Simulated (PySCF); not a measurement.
## Excited-state calculation of C3H7BrSi

The run: excited-state calculation of C3H7BrSi, SMILES Br[SiH]1CCC1. Method and program: TDDFT wB97X-D/def2-SVPD, vertical, gas phase, core orbitals frozen in the response (PySCF 2.14.0).

The geometry comes from this level: PBE0-D3(BJ)/def2-SVP.

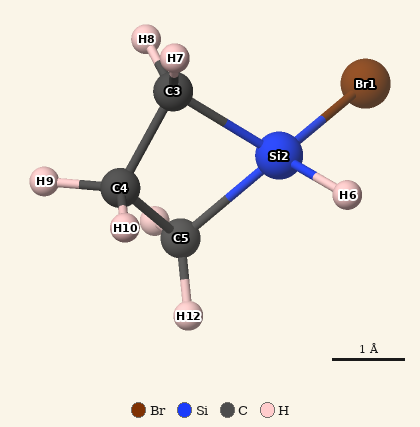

The input geometry (ball-and-stick view, seen at a tilt; atoms are numbered from 1 in the order of the input).

Input:
```
{"job": {"kind": "uv", "xc": "wB97X-D", "basis": "def2-SVPD", "ip": true}, "charge": 0, "multiplicity": 1}
Br     2.680736     0.538999    -1.007490
Si     0.774625     0.206842     0.104656
C     -0.780491     1.092782    -0.480716
C     -1.502363    -0.266235    -0.259297
C     -0.312060    -1.263958    -0.348329
H      1.090019     0.342257     1.556623
H     -1.184086     1.967863     0.046379
H     -0.701150     1.331062    -1.553444
H     -2.316688    -0.468470    -0.973822
H     -1.947239    -0.298432     0.748396
H     -0.132006    -1.582937    -1.386869
H     -0.361377    -2.155731     0.291472
```

The first line tells a small driver script what to run in PySCF; the rest is the geometry in Å.

Run as:
```bash
OMP_NUM_THREADS=1 python <driver script> task.json out
```

Output:
```
coarse grid: 46592 points
cycle   1  E = -2981.7266554557  dE = -5.447e-01  |g| = 3.119e-01  |ddm| = 4.443e+00
cycle   2  E = -2981.7433260371  dE = -1.667e-02  |g| = 2.142e-01  |ddm| = 9.988e-01
cycle   3  E = -2981.7561245186  dE = -1.280e-02  |g| = 3.131e-02  |ddm| = 4.040e-01
cycle   4  E = -2981.7563829743  dE = -2.585e-04  |g| = 8.990e-03  |ddm| = 6.499e-02
cycle   5  E = -2981.7564056961  dE = -2.272e-05  |g| = 3.117e-03  |ddm| = 2.197e-02
cycle   6  E = -2981.7564086334  dE = -2.937e-06  |g| = 6.863e-04  |ddm| = 6.347e-03
final grid: 96232 points
cycle   7  E = -2981.7560551807  dE = -1.368e-06  |g| = 5.293e-04  |ddm| = 1.114e-02
cycle   8  E = -2981.7560552445  dE = -6.375e-08  |g| = 4.170e-04  |ddm| = 1.862e-03
cycle   9  E = -2981.7560552913  dE = -4.683e-08  |g| = 6.565e-05  |ddm| = 6.335e-04
cycle  10  E = -2981.7560552940  dE = -2.723e-09  |g| = 1.959e-05  |ddm| = 2.487e-04
cycle  11  E = -2981.7560552942  dE = -1.437e-10  |g| = 5.647e-06  |ddm| = 5.673e-05
```

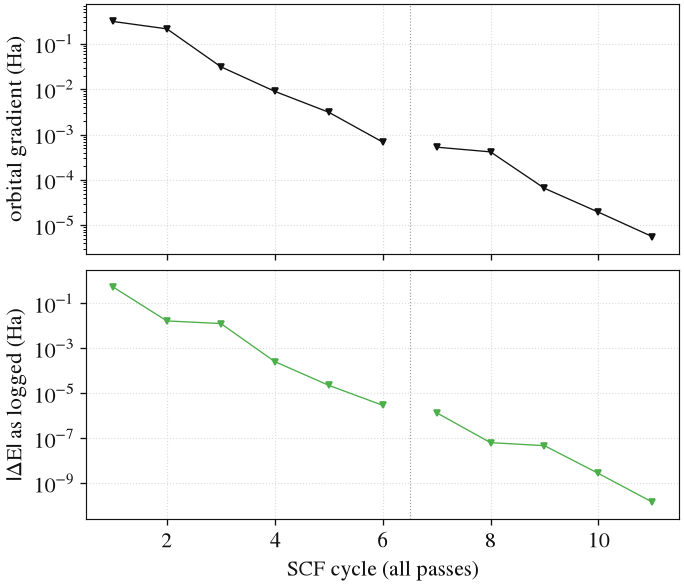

Convergence of the self-consistent field: orbital gradient and size of the energy change against the SCF cycle. The dotted line marks the change from a coarse to the final integration grid. The first 6 cycles use a coarse grid, the final grid takes over at cycle 7, and the field converges after 11 cycles in all.

```
converged SCF energy = -2981.7560552942

Static polarisability (au): isotropic 81.626, principal 71.129 73.192 100.557

Singlet excitations
state   eV       nm        f      main configurations
  1   6.8782    180.3   0.03774   H->L 0.86
  2   6.9701    177.9   0.01710   H-1->L 0.90
  3   7.3575    168.5   0.00942   H->L+1 0.89
  4   7.7658    159.7   0.05690   H-1->L+1 0.66, H-2->L 0.16, H->L+2 0.09
  5   7.8457    158.0   0.04604   H->L+2 0.45, H-2->L 0.23, H-1->L+1 0.17
  6   7.9846    155.3   0.06195   H->L+3 0.35, H-2->L 0.22, H->L+2 0.22
  7   8.0317    154.4   0.06421   H-1->L+2 0.65, H-3->L 0.26
  8   8.1240    152.6   0.00120   H-3->L 0.36, H-1->L+3 0.29, H-1->L+2 0.13
  9   8.3205    149.0   0.05755   H->L+4 0.64, H-2->L+2 0.12
 10   8.3955    147.7   0.00073   H-1->L+4 0.64, H-2->L+1 0.09

Triplet excitations (Tamm-Dancoff, eV): 6.4615 6.5666 7.1023 7.1107
Vertical ionisation energy (delta-SCF) = 9.9713 eV
```

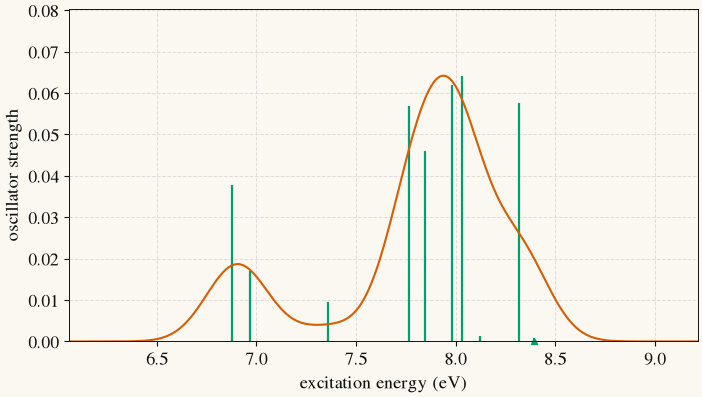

Computed excitations as sticks (degenerate states added up, dark ones marked on the axis), with a Gaussian envelope of 0.35 eV full width at half maximum, scaled to the tallest. Of the 10 states the lowest lies at 6.88 eV (f = 0.038); the strongest line is at 8.03 eV, or 154 nm (f = 0.064).

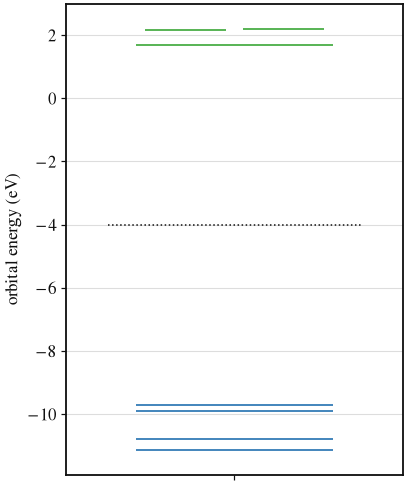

Orbital energies near the frontier; the dotted line parts filled from empty levels, and levels within 0.02 eV of each other stand side by side. Highest filled −9.73 eV, lowest empty 1.70 eV, 11.43 eV apart.

Summary:

```csv
quantity,value
outcome,converged
total energy,−2981.756055 hartree
HOMO,−9.73 eV
LUMO,1.70 eV
dipole moment,2.04 D
mean polarisability,81.63 a.u.
vertical ionisation energy,9.97 eV
lowest singlet excitation,6.88 eV
hardware,"1 CPU thread, shared host"
wall time,3.3 min
peak memory,0.91 GiB
```

Notes:

Spin–orbit coupling is left out, which matters for the heavy atoms.

Hardware used: one thread of Arm Neoverse N1. The machine was shared with other jobs.
